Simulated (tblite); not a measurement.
## Geometry relaxation of C$_{3}$H$_{6}$N$_{2}$SSi (part 1 of 2)

The run: geometry relaxation of C$_{3}$H$_{6}$N$_{2}$SSi. Method and program: GFN2-xTB geometry optimisation, gas phase (tblite 0.8.0).

It belongs to a series of runs on one base structure; here: H replaced by CH3.

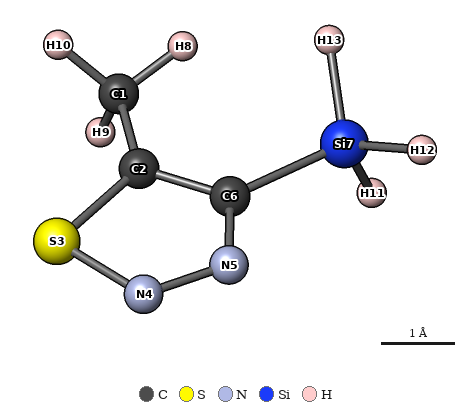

*The structure as given in the input (ball-and-stick view, seen at a tilt; atoms are numbered from 1 in the order of the input).*

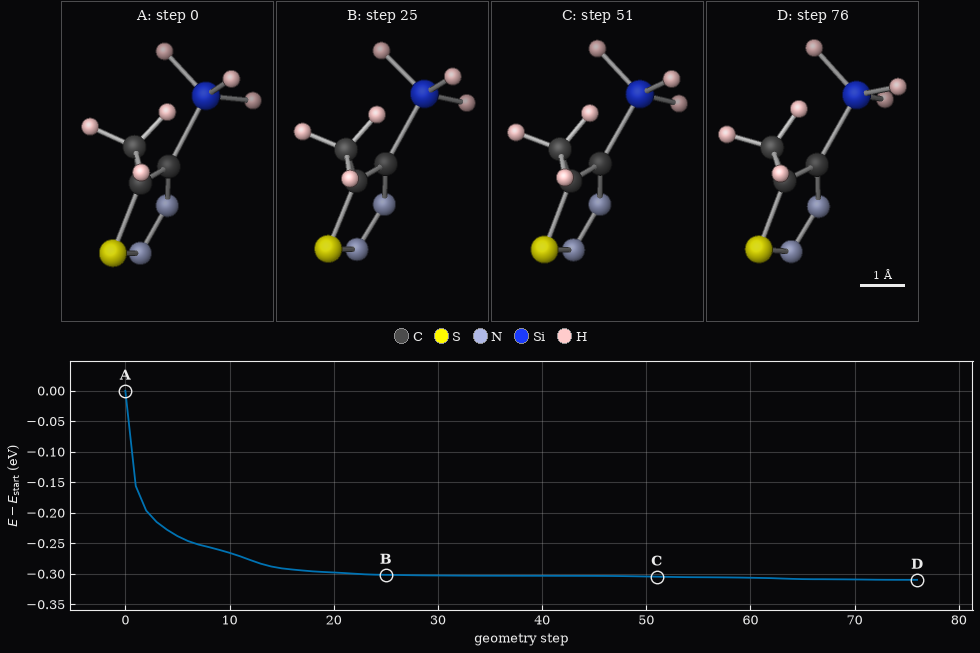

*Frames of the relaxation (ball-and-stick view, seen at a tilt) above the curves, on which the letters mark them (steps are counted from 0).*

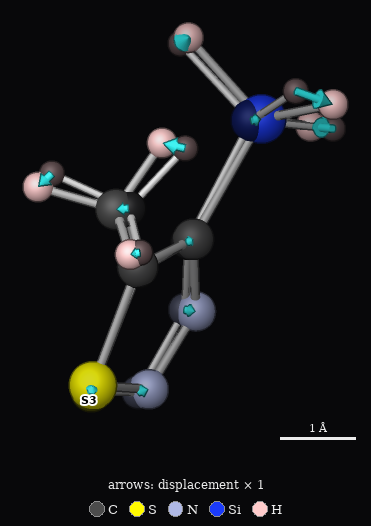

*Start (faint) and end (solid) with the displacements as teal arrows, at true length (ball-and-stick view, seen at a tilt). The two geometries are laid on each other by the best rigid fit.*

The atom that moves furthest after the best rigid fit is H13 (0.59 Å). By element the largest moves are H 0.59 Å, C 0.17 Å, N 0.16 Å, Si 0.15 Å, S 0.12 Å. Among the contacts that change: S3–N4 1.596 → 1.666 Å, C2–S3 1.780 → 1.723 Å, N4–N5 1.301 → 1.251 Å, C1–H9 1.132 → 1.091 Å. Among the angles that change: C1–C2–S3 129.8° → 123.1°, C2–C6–Si7 123.7° → 128.8°, H12–Si7–H13 107.1° → 111.8°. After 76 geometry steps the energy has fallen by 0.310 eV. The largest force component goes from 2.2 to 0.009 eV/Å. (Atoms are counted from 1 in the order of the input.)

The input that produced these results follows, with the program's output.

**Input**
```
{"job": {"kind": "relax", "xc": "GFN2-xTB", "basis": "xTB"}, "charge": 0, "multiplicity": 1}
C     -1.447800    -0.948900     0.143000
C     -0.902800     0.438400     0.044700
S     -1.754300     2.001700     0.066900
N     -0.390000     2.817500    -0.074500
N      0.656400     2.045500    -0.109200
C      0.426600     0.749200    -0.057300
Si     1.780700    -0.519300    -0.113500
H     -0.713500    -1.697700    -0.213000
H     -1.695300    -1.166200     1.225700
H     -2.352000    -1.084900    -0.486200
H      2.149800    -0.930000     1.239700
H      2.931200     0.000800    -0.840100
H      1.306700    -1.705600    -0.843800
```

The first line tells a small driver script what to run in tblite; the rest is the geometry in Å.

Launched with:
```bash
OMP_NUM_THREADS=1 python <driver script> task.json out
```

**Output**
```
step      E/eV     max force
  0    -551.39337    2.250
  1    -551.54941    1.121
  2    -551.58963    0.494
  3    -551.60830    0.304
  4    -551.62102    0.329
  5    -551.63143    0.262
  6    -551.63946    0.260
  7    -551.64523    0.217
  8    -551.64942    0.224
  9    -551.65394    0.261
 10    -551.65884    0.282
 11    -551.66443    0.278
 12    -551.67072    0.242
 13    -551.67666    0.211
 14    -551.68124    0.176
 15    -551.68428    0.130
 16    -551.68617    0.122
 17    -551.68779    0.143
 18    -551.68924    0.104
 19    -551.69024    0.080
 20    -551.69105    0.070
 21    -551.69197    0.095
 22    -551.69307    0.091
 23    -551.69408    0.082
 24    -551.69467    0.053
 25    -551.69493    0.040
 26    -551.69515    0.039
 27    -551.69542    0.053
 28    -551.69567    0.040
 29    -551.69585    0.027
 30    -551.69596    0.029
 31    -551.69608    0.038
 32    -551.69620    0.037
 33    -551.69628    0.024
 34    -551.69634    0.017
 35    -551.69637    0.019
 36    -551.69641    0.021
 37    -551.69643    0.014
 38    -551.69646    0.013
 39    -551.69648    0.013
 40    -551.69650    0.020
 41    -551.69653    0.021
 42    -551.69656    0.015
 43    -551.69659    0.015
 44    -551.69661    0.017
 45    -551.69665    0.024
 46    -551.69672    0.033
 47    -551.69685    0.041
 48    -551.69705    0.050
 49    -551.69731    0.050
 50    -551.69761    0.053
 51    -551.69794    0.044
 52    -551.69824    0.045
 53    -551.69851    0.039
 54    -551.69871    0.027
 55    -551.69882    0.023
 56    -551.69891    0.031
 57    -551.69904    0.043
 58    -551.69920    0.053
 59    -551.69940    0.049
 60    -551.69969    0.038
 61    -551.70001    0.046
 62    -551.70033    0.052
 63    -551.70096    0.066
 64    -551.70152    0.055
 65    -551.70192    0.038
 66    -551.70208    0.043
 67    -551.70211    0.041
 68    -551.70224    0.030
 69    -551.70233    0.031
 70    -551.70249    0.033
 71    -551.70268    0.029
 72    -551.70290    0.028
 73    -551.70302    0.020
 74    -551.70307    0.013
 75    -551.70309    0.011
 76    -551.70310    0.009
```

**Trajectory as extended XYZ (Å, eV, eV/Å), 37 of the 77 frames kept, from step=0 to step=76**
```
13
Properties=species:S:1:pos:R:3:forces:R:3 step=0 energy=-551.39337
C    -1.4478   -0.9489    0.1430   -0.6500  -0.0920   0.4140
C    -0.9028    0.4384    0.0447   -0.8550   0.0550   0.0000
S    -1.7543    2.0017    0.0669   -0.7300  -1.6830   0.0090
N    -0.3900    2.8175   -0.0745    2.0580  -0.9080   0.0410
N     0.6564    2.0455   -0.1092   -0.2590   2.2240  -0.1930
C     0.4266    0.7492   -0.0573   -0.4360  -0.3430   0.0610
Si    1.7807   -0.5193   -0.1135    0.7960  -0.3330  -0.1800
H    -0.7135   -1.6977   -0.2130   -0.3710   0.5770   0.3650
H    -1.6953   -1.1662    1.2257    0.1220   0.1060  -1.1800
H    -2.3520   -1.0849   -0.4862    0.3570   0.2200   0.5660
H     2.1498   -0.9300    1.2397   -0.0590   0.0260   0.0730
H     2.9312    0.0008   -0.8401    0.0120   0.1100   0.0270
H     1.3067   -1.7056   -0.8438    0.0170   0.0400  -0.0030
13
Properties=species:S:1:pos:R:3:forces:R:3 step=2 energy=-551.58963
C    -1.4625   -0.9483    0.1508    0.0200   0.2930  -0.1380
C    -0.9193    0.4403    0.0445    0.0880  -0.0040  -0.0130
S    -1.7750    1.9556    0.0668   -0.0970  -0.4830  -0.0410
N    -0.3531    2.8063   -0.0722   -0.0990  -0.0230   0.0840
N     0.6607    2.0773   -0.1146    0.0050  -0.3380  -0.0480
C     0.4193    0.7475   -0.0565    0.2570  -0.0170  -0.0430
Si    1.8001   -0.5271   -0.1180    0.0940   0.0150  -0.0260
H    -0.7249   -1.6796   -0.2014   -0.1510   0.3150   0.2100
H    -1.6938   -1.1642    1.1956   -0.1290  -0.0420  -0.1330
H    -2.3454   -1.0785   -0.4705   -0.1920   0.1260   0.1710
H     2.1483   -0.9294    1.2424   -0.0140   0.0060   0.0700
H     2.9337    0.0053   -0.8405    0.1790   0.1640  -0.0680
H     1.3075   -1.7049   -0.8442    0.0400  -0.0110  -0.0260
13
Properties=species:S:1:pos:R:3:forces:R:3 step=4 energy=-551.62102
C    -1.4674   -0.9323    0.1467   -0.0690   0.0840   0.0000
C    -0.9145    0.4404    0.0432    0.2260  -0.1090  -0.0310
S    -1.7851    1.9196    0.0644    0.1180   0.1200  -0.0290
N    -0.3505    2.7997   -0.0671   -0.2150  -0.2480   0.0240
N     0.6615    2.0682   -0.1182   -0.1540  -0.0220   0.0270
C     0.4295    0.7445   -0.0588    0.1500  -0.1800  -0.0570
Si    1.8117   -0.5284   -0.1208    0.1010   0.0230  -0.0190
H    -0.7343   -1.6588   -0.1879    0.0730   0.0220  -0.0120
H    -1.7013   -1.1655    1.1815   -0.1520   0.0240   0.1300
H    -2.3559   -1.0689   -0.4576   -0.2490   0.1540  -0.0080
H     2.1472   -0.9288    1.2467   -0.0030   0.0150   0.0090
H     2.9444    0.0159   -0.8441    0.1120   0.1100  -0.0180
H     1.3104   -1.7052   -0.8458    0.0640   0.0080  -0.0150
13
Properties=species:S:1:pos:R:3:forces:R:3 step=6 energy=-551.63946
C    -1.4768   -0.9202    0.1452   -0.1050  -0.2210   0.0880
C    -0.8985    0.4337    0.0403   -0.0700  -0.1320  -0.0050
S    -1.7851    1.9013    0.0612    0.0970   0.1000   0.0040
N    -0.3628    2.7817   -0.0624   -0.0700  -0.0630  -0.0310
N     0.6560    2.0598   -0.1190    0.0370   0.0980   0.0300
C     0.4434    0.7335   -0.0641   -0.0400  -0.0140  -0.0350
Si    1.8282   -0.5290   -0.1243    0.1580  -0.0260  -0.0320
H    -0.7371   -1.6434   -0.1798   -0.0110  -0.1070  -0.0890
H    -1.7162   -1.1638    1.1790   -0.1030   0.1000   0.1040
H    -2.3775   -1.0514   -0.4487   -0.0620   0.1670  -0.0240
H     2.1463   -0.9273    1.2499    0.0190   0.0180  -0.0300
H     2.9588    0.0302   -0.8473    0.0560   0.0560   0.0270
H     1.3170   -1.7046   -0.8478    0.0940   0.0250  -0.0070
13
Properties=species:S:1:pos:R:3:forces:R:3 step=8 energy=-551.64942
C    -1.4871   -0.9254    0.1486   -0.0190  -0.0850   0.0370
C    -0.8925    0.4228    0.0385   -0.1040  -0.0340   0.0170
S    -1.7795    1.8964    0.0597   -0.0530  -0.1010   0.0210
N    -0.3739    2.7698   -0.0617    0.1410   0.1180  -0.0340
N     0.6548    2.0577   -0.1177    0.0530  -0.0300  -0.0090
C     0.4487    0.7267   -0.0690   -0.0740   0.0320   0.0050
Si    1.8453   -0.5296   -0.1280    0.0140   0.0510  -0.0170
H    -0.7405   -1.6424   -0.1807   -0.1560  -0.1540  -0.0460
H    -1.7312   -1.1571    1.1853   -0.0610   0.0570   0.0370
H    -2.3935   -1.0318   -0.4455    0.0390   0.0790   0.0050
H     2.1473   -0.9254    1.2500    0.0450   0.0110  -0.0250
H     2.9710    0.0418   -0.8476    0.0660   0.0420   0.0260
H     1.3268   -1.7029   -0.8495    0.1070   0.0140  -0.0180
13
Properties=species:S:1:pos:R:3:forces:R:3 step=11 energy=-551.66443
C    -1.5049   -0.9395    0.1581    0.0380   0.2150  -0.0520
C    -0.8931    0.4040    0.0389    0.1000   0.0980   0.0330
S    -1.7782    1.8781    0.0607   -0.0130   0.0590   0.0100
N    -0.3697    2.7640   -0.0652    0.0080  -0.0760   0.0160
N     0.6564    2.0488   -0.1186   -0.0460  -0.1020  -0.0640
C     0.4477    0.7169   -0.0748    0.0580  -0.0640   0.0390
Si    1.8699   -0.5197   -0.1359   -0.1040   0.0840   0.0110
H    -0.7739   -1.6681   -0.1877   -0.2370  -0.1180   0.0840
H    -1.7633   -1.1400    1.1997    0.0200  -0.0620  -0.0800
H    -2.4130   -0.9924   -0.4398    0.0100  -0.0950   0.0200
H     2.1572   -0.9202    1.2452    0.0630   0.0250  -0.0400
H     2.9999    0.0664   -0.8428    0.0010   0.0180   0.0540
H     1.3606   -1.6978   -0.8555    0.1010   0.0170  -0.0320
13
Properties=species:S:1:pos:R:3:forces:R:3 step=13 energy=-551.67666
C    -1.5198   -0.9373    0.1635   -0.0510   0.0680  -0.0410
C    -0.8886    0.3943    0.0424    0.0500   0.0290   0.0200
S    -1.7792    1.8634    0.0629    0.1120   0.1780   0.0150
N    -0.3626    2.7540   -0.0676   -0.1310  -0.1330   0.0060
N     0.6567    2.0337   -0.1252    0.0180   0.0440  -0.0480
C     0.4499    0.7041   -0.0767    0.0510  -0.0190   0.0150
Si    1.8862   -0.5046   -0.1427    0.0390  -0.0680   0.0120
H    -0.8275   -1.7024   -0.1866   -0.1370   0.0070   0.1190
H    -1.7912   -1.1286    1.2045    0.0610  -0.0690  -0.0920
H    -2.4290   -0.9631   -0.4321   -0.0640  -0.1060  -0.0100
H     2.1724   -0.9130    1.2370    0.0630   0.0380  -0.0340
H     3.0266    0.0912   -0.8330   -0.0830   0.0080   0.0800
H     1.4017   -1.6914   -0.8641    0.0710   0.0240  -0.0420
13
Properties=species:S:1:pos:R:3:forces:R:3 step=15 energy=-551.68428
C    -1.5330   -0.9317    0.1644   -0.1070  -0.0730  -0.0070
C    -0.8832    0.3895    0.0458   -0.0440  -0.0380  -0.0130
S    -1.7738    1.8623    0.0657    0.0730   0.0400   0.0320
N    -0.3642    2.7419   -0.0692   -0.0060   0.0440  -0.0340
N     0.6586    2.0252   -0.1326    0.0490   0.0700  -0.0080
C     0.4542    0.6953   -0.0771   -0.0090   0.0390  -0.0150
Si    1.8989   -0.4986   -0.1464    0.0560  -0.0940   0.0140
H    -0.8717   -1.7246   -0.1785    0.0160   0.0500   0.0480
H    -1.8062   -1.1253    1.2025    0.0250  -0.0280   0.0010
H    -2.4440   -0.9501   -0.4276   -0.0940  -0.0450  -0.0310
H     2.1870   -0.9059    1.2300    0.0680   0.0170   0.0270
H     3.0396    0.1086   -0.8216   -0.0590   0.0320   0.0490
H     1.4337   -1.6859   -0.8730    0.0340  -0.0140  -0.0630
13
Properties=species:S:1:pos:R:3:forces:R:3 step=17 energy=-551.68779
C    -1.5453   -0.9324    0.1639   -0.0350  -0.0150   0.0000
C    -0.8824    0.3855    0.0464   -0.0250  -0.0040  -0.0270
S    -1.7670    1.8648    0.0690   -0.0300  -0.0510   0.0270
N    -0.3650    2.7391   -0.0721    0.1090   0.0880  -0.0300
N     0.6616    2.0245   -0.1365    0.0070  -0.0240  -0.0010
C     0.4561    0.6929   -0.0783   -0.0190   0.0010  -0.0190
Si    1.9066   -0.5010   -0.1469   -0.0460  -0.0020   0.0210
H    -0.8908   -1.7320   -0.1719    0.0610   0.0310  -0.0160
H    -1.8118   -1.1260    1.2023   -0.0290  -0.0070   0.0460
H    -2.4573   -0.9477   -0.4277   -0.0610  -0.0220  -0.0070
H     2.1984   -0.9016    1.2288    0.0620  -0.0060   0.0540
H     3.0419    0.1189   -0.8133   -0.0090   0.0500   0.0140
H     1.4507   -1.6846   -0.8814    0.0170  -0.0380  -0.0620
13
Properties=species:S:1:pos:R:3:forces:R:3 step=19 energy=-551.69024
C    -1.5565   -0.9341    0.1638    0.0400   0.0390   0.0080
C    -0.8839    0.3823    0.0451   -0.0130   0.0290  -0.0130
S    -1.7634    1.8646    0.0732   -0.0300   0.0090  -0.0030
N    -0.3590    2.7414   -0.0760    0.0520  -0.0270   0.0060
N     0.6645    2.0229   -0.1396   -0.0110  -0.0780  -0.0130
C     0.4560    0.6908   -0.0804   -0.0220  -0.0520  -0.0120
Si    1.9097   -0.5033   -0.1458   -0.0540   0.0290   0.0150
H    -0.9008   -1.7349   -0.1681    0.0360   0.0320  -0.0400
H    -1.8179   -1.1268    1.2046   -0.0480   0.0140   0.0110
H    -2.4709   -0.9476   -0.4280    0.0120  -0.0150   0.0370
H     2.2109   -0.8988    1.2312    0.0330  -0.0100   0.0170
H     3.0423    0.1298   -0.8059   -0.0140   0.0390   0.0120
H     1.4645   -1.6860   -0.8918    0.0190  -0.0110  -0.0250
13
Properties=species:S:1:pos:R:3:forces:R:3 step=21 energy=-551.69197
C    -1.5615   -0.9330    0.1645    0.0210   0.0070   0.0180
C    -0.8870    0.3823    0.0433   -0.0400   0.0120   0.0140
S    -1.7629    1.8653    0.0757    0.0230   0.0720  -0.0240
N    -0.3513    2.7412   -0.0781   -0.0340  -0.0860   0.0220
N     0.6663    2.0167   -0.1427    0.0120  -0.0440  -0.0160
C     0.4538    0.6861   -0.0827   -0.0330  -0.0500  -0.0060
Si    1.9085   -0.5038   -0.1439    0.0290  -0.0220  -0.0010
H    -0.9039   -1.7333   -0.1684    0.0070   0.0420  -0.0240
H    -1.8247   -1.1263    1.2063   -0.0160   0.0280  -0.0290
H    -2.4784   -0.9492   -0.4253    0.0520  -0.0030   0.0410
H     2.2216   -0.8977    1.2341   -0.0010  -0.0020  -0.0360
H     3.0406    0.1397   -0.8000   -0.0450   0.0200   0.0250
H     1.4746   -1.6876   -0.9004    0.0260   0.0280   0.0170
13
Properties=species:S:1:pos:R:3:forces:R:3 step=23 energy=-551.69408
C    -1.5667   -0.9309    0.1667   -0.0290  -0.0310   0.0130
C    -0.8938    0.3830    0.0421   -0.0400  -0.0150   0.0350
S    -1.7609    1.8709    0.0772    0.0390   0.0450  -0.0250
N    -0.3429    2.7350   -0.0795   -0.0350  -0.0330   0.0060
N     0.6693    2.0040   -0.1480    0.0190  -0.0010  -0.0020
C     0.4483    0.6755   -0.0864   -0.0230  -0.0180   0.0040
Si    1.9087   -0.5057   -0.1417    0.0670  -0.0440  -0.0170
H    -0.9077   -1.7283   -0.1708   -0.0050   0.0300   0.0110
H    -1.8358   -1.1233    1.2072    0.0330   0.0160  -0.0180
H    -2.4852   -0.9509   -0.4187    0.0280   0.0090  -0.0090
H     2.2360   -0.8964    1.2351   -0.0330  -0.0060  -0.0560
H     3.0355    0.1553   -0.7902   -0.0440   0.0170   0.0170
H     1.4908   -1.6877   -0.9108    0.0240   0.0300   0.0410
13
Properties=species:S:1:pos:R:3:forces:R:3 step=25 energy=-551.69493
C    -1.5709   -0.9310    0.1682   -0.0190  -0.0010  -0.0010
C    -0.8975    0.3821    0.0434   -0.0010  -0.0050   0.0190
S    -1.7584    1.8746    0.0767   -0.0020  -0.0110  -0.0110
N    -0.3405    2.7307   -0.0800    0.0250   0.0160  -0.0120
N     0.6710    1.9976   -0.1504    0.0030  -0.0090   0.0070
C     0.4455    0.6695   -0.0878   -0.0010  -0.0040   0.0120
Si    1.9121   -0.5073   -0.1419   -0.0010   0.0100  -0.0130
H    -0.9116   -1.7265   -0.1711    0.0030   0.0070   0.0180
H    -1.8401   -1.1210    1.2078    0.0280  -0.0070   0.0180
H    -2.4882   -0.9498   -0.4166   -0.0110   0.0030  -0.0330
H     2.2409   -0.8960    1.2327   -0.0290  -0.0200  -0.0180
H     3.0328    0.1640   -0.7851   -0.0080   0.0320  -0.0060
H     1.5005   -1.6864   -0.9136    0.0120  -0.0110   0.0190
13
Properties=species:S:1:pos:R:3:forces:R:3 step=27 energy=-551.69542
C    -1.5750   -0.9313    0.1691    0.0110   0.0230  -0.0030
C    -0.8993    0.3808    0.0458    0.0180   0.0120  -0.0090
S    -1.7568    1.8756    0.0755   -0.0130  -0.0130  -0.0010
N    -0.3379    2.7292   -0.0814    0.0280   0.0040  -0.0150
N     0.6723    1.9938   -0.1510   -0.0010  -0.0120   0.0070
C     0.4442    0.6659   -0.0874    0.0080   0.0010   0.0160
Si    1.9146   -0.5071   -0.1433   -0.0390   0.0360  -0.0040
H    -0.9147   -1.7258   -0.1695    0.0050  -0.0080   0.0090
H    -1.8403   -1.1202    1.2095   -0.0020  -0.0160   0.0180
H    -2.4909   -0.9482   -0.4182   -0.0110  -0.0040  -0.0100
H     2.2409   -0.8974    1.2295   -0.0160  -0.0260   0.0130
H     3.0314    0.1716   -0.7830    0.0100   0.0370  -0.0170
H     1.5072   -1.6865   -0.9133    0.0030  -0.0350  -0.0050
13
Properties=species:S:1:pos:R:3:forces:R:3 step=30 energy=-551.69596
C    -1.5783   -0.9300    0.1703    0.0120  -0.0050   0.0050
C    -0.9017    0.3813    0.0474    0.0010   0.0030  -0.0130
S    -1.7557    1.8773    0.0737    0.0100   0.0140  -0.0030
N    -0.3320    2.7276   -0.0844   -0.0160   0.0000  -0.0050
N     0.6746    1.9883   -0.1512    0.0060   0.0170   0.0020
C     0.4423    0.6620   -0.0852    0.0060   0.0110   0.0070
Si    1.9139   -0.5054   -0.1450    0.0120  -0.0160   0.0000
H    -0.9153   -1.7231   -0.1671   -0.0020  -0.0100   0.0000
H    -1.8402   -1.1209    1.2120   -0.0210  -0.0040  -0.0130
H    -2.4934   -0.9487   -0.4200    0.0120  -0.0020   0.0260
H     2.2390   -0.9023    1.2271   -0.0120  -0.0150   0.0040
H     3.0275    0.1844   -0.7818   -0.0130   0.0150  -0.0040
H     1.5148   -1.6901   -0.9136    0.0050  -0.0080  -0.0050
13
Properties=species:S:1:pos:R:3:forces:R:3 step=32 energy=-551.69620
C    -1.5772   -0.9295    0.1709   -0.0010  -0.0160   0.0030
C    -0.9019    0.3824    0.0467    0.0010  -0.0080   0.0090
S    -1.7549    1.8791    0.0727    0.0050   0.0010  -0.0100
N    -0.3311    2.7277   -0.0860   -0.0070   0.0170   0.0030
N     0.6757    1.9882   -0.1507    0.0000   0.0160  -0.0020
C     0.4423    0.6622   -0.0834    0.0060   0.0060  -0.0060
Si    1.9133   -0.5057   -0.1456    0.0240  -0.0280   0.0010
H    -0.9141   -1.7227   -0.1663    0.0000  -0.0050   0.0010
H    -1.8412   -1.1221    1.2118   -0.0080   0.0080  -0.0090
H    -2.4925   -0.9499   -0.4186    0.0070   0.0020   0.0130
H     2.2362   -0.9062    1.2270   -0.0100  -0.0070  -0.0110
H     3.0246    0.1898   -0.7825   -0.0250  -0.0020   0.0080
H     1.5165   -1.6929   -0.9137    0.0090   0.0150   0.0010
```

The GFN2-xTB geometry optimisation behind this (13 atoms in its input) took 0.46 s of wall time on one thread of Arm Neoverse V1, with a peak memory of 0.18 GiB. The host was shared with other jobs, which can slow a run.
